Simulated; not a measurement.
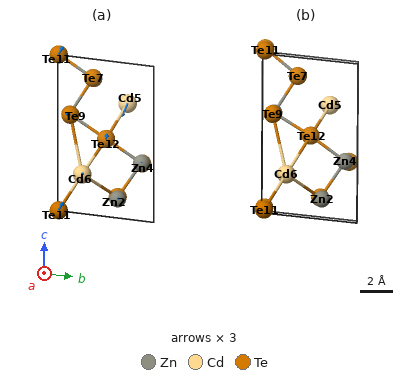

The structure of a crystal of Zn₂CdTe₃ (a generated structure, set up in P1) (coarse preliminary run) before (left) and after (right) a relaxation, at one scale. The blue arrows give the displacements (the part carried along by the change of the cell is left out), magnified 3 times.

The picture is a ball-and-stick view of the cell of the calculation, reduced to other axes, seen along the a axis. Lengths and directions refer to the drawn axes.

All numbers below come from DFT PBE, scalar-relativistic, plane waves, PAW. (plane-wave cutoff 420 eV; k-point mesh 4 × 4 × 4; occupations gaussian; smearing width 0.2 eV; no spin polarisation; cell and atoms relaxed; force threshold 0.025 eV/Å; at most 60 steps)

**What changed between the two?**

The run was cut off at its time limit before the relaxation converged, so the last structure is only a point on the way. The largest move relative to the cell is that of a Cd atom, 0.32 Å roughly along [−2 −1 −2]. Largest moves by element: Cd 0.32 Å, Te 0.21 Å, Zn 0.05 Å. Cell: a 5.599 → 5.499 Å (−1.8 %), b 6.689 → 6.634 Å (−0.8 %), c 10.266 → 10.516 Å (+2.4 %), α 90.6° → 89.2°, β 104.6° → 106.8°, γ 113.1° → 112.9°. Volume −1.1 %. Among the contacts that change: Cd–Te 3.863 → 3.370 Å, Cd–Te 3.872 → 3.585 Å, Te–Zn 2.642 → 2.800 Å, Cd–Te 3.889 → 4.026 Å. Among the angles between lasting bonds that change: Te–Zn–Te 177.8° → 169.4°, Zn–Te–Zn 177.8° → 169.4°, Zn–Te–Zn 177.3° → 169.0°. The space group stays P1 (No. 1). After 2 geometry steps the energy has fallen by 22.9 meV per atom. The largest force component goes from 0.52 to 0.34 eV/Å. The pressure goes from −0.02 to 0.22 GPa.

Timing: the PBE cell relaxation behind this (12 atoms in its input) was stopped at its time limit after 6.5 min of wall time on one thread of Intel Xeon Platinum 8488C (Sapphire Rapids), with a peak memory of 1.3 GiB. Launch command: `dft run input.yaml --threads 1 --pin off --max-ram 2560MiB --backend cpu --events-out ev --progress --plain --runs-dir out`. The host was shared, so the time is rough. The program was a development build.
